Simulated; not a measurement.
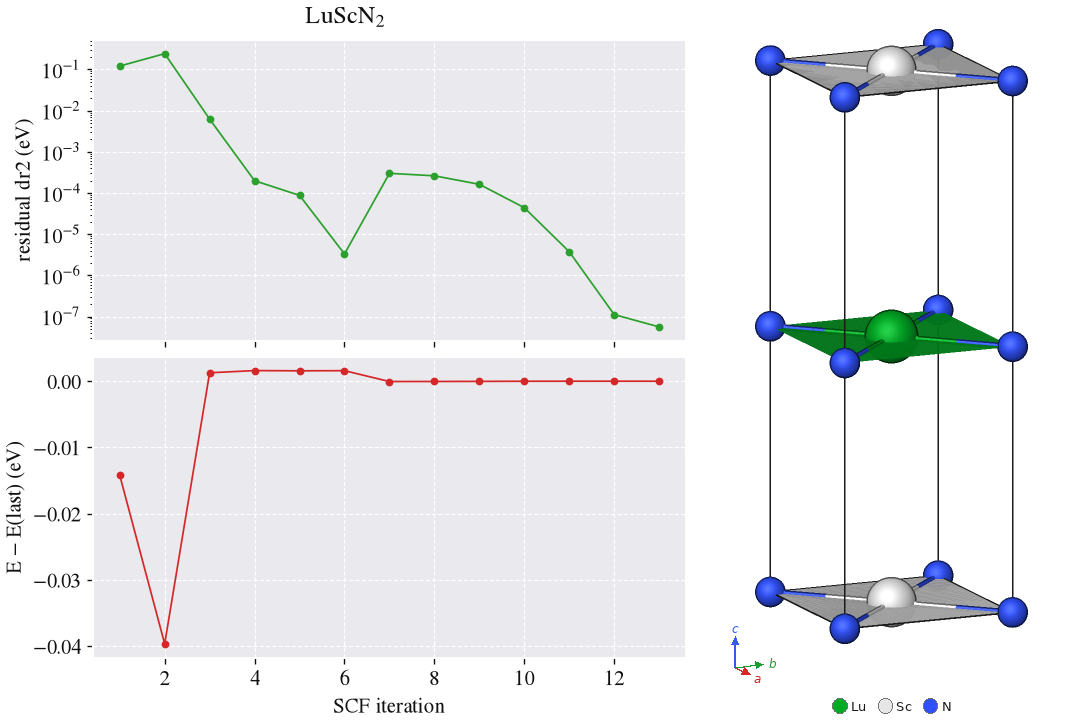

Beside the plot: the structure in its conventional cell.

The plot shows the SCF iterations of a calculation: density residual dr2, Harris–Foulkes energy less its last value. The starting density is a sum of atomic densities corrected by a trained network.

LuScN$_{2}$ (4 atoms in the cell), run with an electronic-structure code.

```
crystal:
  lattice:
    - [3.1190569774, 0.0, 0.0]
    - [0.0, 3.1190569774, 0.0]
    - [0.0, 0.0, 9.2539664258]
  atoms:
    - { symbol: Lu, position: [0.5, 0.5, 0.5] }
    - { symbol: Sc, position: [0.5, 0.5, 0.0] }
    - { symbol: "N", position: [0.0, 0.0, 0.0] }
    - { symbol: "N", position: [0.0, 0.0, 0.5] }
basis:
  ecutwfc: 420
  ecutrho_ratio: 1
kpoints:
  mp_grid: { grid: [14, 14, 6] }
hamiltonian:
  xc: pbe
scf:
  occupations: { method: gaussian, width: 0.1 }
  max_iter: 75
output:
  forces: true
  eigenvalues: true
  stress: true
```

Launched with:
```bash
dft run input.yaml --threads 1 --pin off --max-ram 2560MiB --backend cpu --events-out ev --progress --plain --runs-dir out
```

Was self-consistency reached?

Answer. It converged, after 13 iterations. The residual falls unevenly and jumps up by a factor of two or more twice on the way down, most sharply at step 7 (by a factor of about 90). From the first spectrum the program read the system as a metal and chose the LDOS preconditioner.

Is anything amiss with this input?

Answer. The input holds an odd setting (a density cutoff under four times that of the waves). The SCF closed; whether the result suffers isn't judged here.

Time and hardware: the run behind this (4 atoms in its input) took 90 s of wall time on one thread of AMD EPYC (Zen 3), with a peak memory of 0.61 GiB. The host was shared, and the program was a development build.
